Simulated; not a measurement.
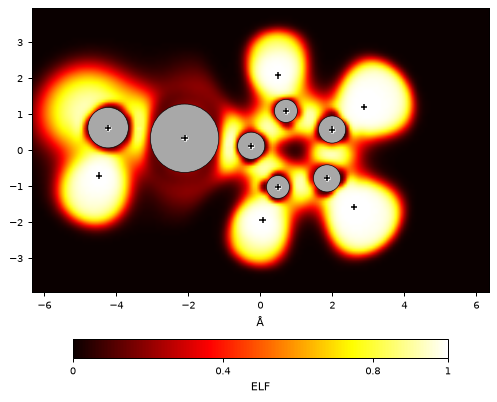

The electron localisation function on a plane through atoms (crosses mark nuclei in the plane; grey discs cover the cores).

Theory: RKS PBE0-D4/def2-TZVP.

Candidates:
A. C$_{8}$H$_{10}$Ni
B. C$_{3}$H$_{5}$CuN$_{2}$S
C. H$_{3}$O$_{4}$V

Question: Which system is this?

Answer: Candidate B: C$_{3}$H$_{5}$CuN$_{2}$S on the molecular plane, which holds Cu, C, N, H and S. C–C (1.36 Å): the ELF peaks at about 0.95 between the atoms, as expected for a covalent bond. C–N (1.37 Å): the ELF peaks at about 0.90 between the atoms: a covalent bond.

Timing: 3 timed runs behind this (PBE0-D4/def2-TZVP single point; inputs of 8 to 19 atoms) needed 4 to 23 s of wall time each, on 4 threads of Arm Neoverse N1 or Arm Neoverse V2. The hosts were shared, and the program was a development build.
